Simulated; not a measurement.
Consider C$_{4}$Ge$_{2}$.

```xyz
6

Ge   -1.2387   -1.3523   -0.4025
Ge    1.2403    1.3547    0.4000
C    -0.6954    1.3799    0.0061
C     1.4271   -0.4371   -0.4097
C     0.6963   -1.3825   -0.0052
C    -1.4295    0.4374    0.4113
```

Geometry: r2SCAN-D4/def2-SVP.

The calculation used an electronic-structure code, RKS PBE0-D4/def2-TZVP.

Predict the electron density and electron localisation function between the atoms.

Answer. C–C (1.26 Å): the density is about 2.7 e/Å³ at the midpoint; the ELF peaks at about 0.90 between the atoms; a short, multiple covalent bond.
C–Ge (1.98 Å): ρ at the midpoint is about 0.74 e/Å³; the ELF peaks at about 0.90 in the valence shell of C, 0.7 Å from its nucleus, and is about 0.55 at the midpoint.

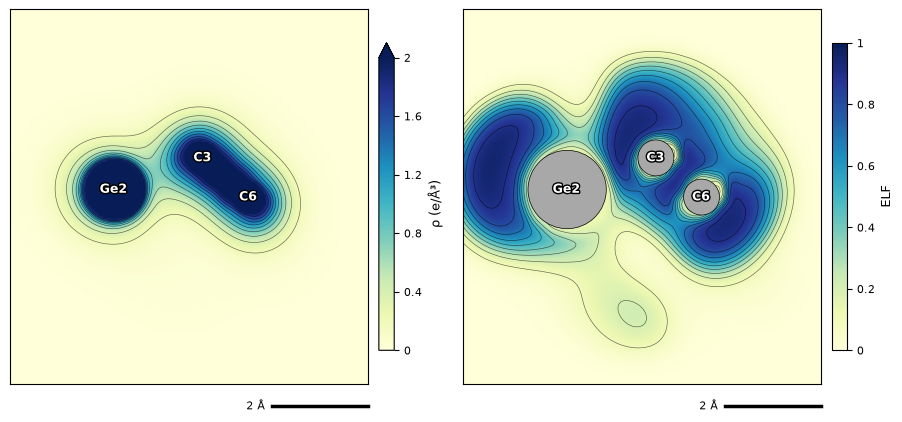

Computed electron density and electron localisation function on the plane of atoms Ge2, C3 and C6, in this order. Grey discs cover the atomic cores in the ELF map. 

Timing: the PBE0-D4/def2-TZVP single point behind this (6 atoms in its input) needed 6 s of wall time on 4 threads of Arm Neoverse V2. The command was `dft run in.yaml --threads 4 --pin off --events-out ev --progress --plain --max-ram 4787MiB`. The host was shared, and the program was a development build.
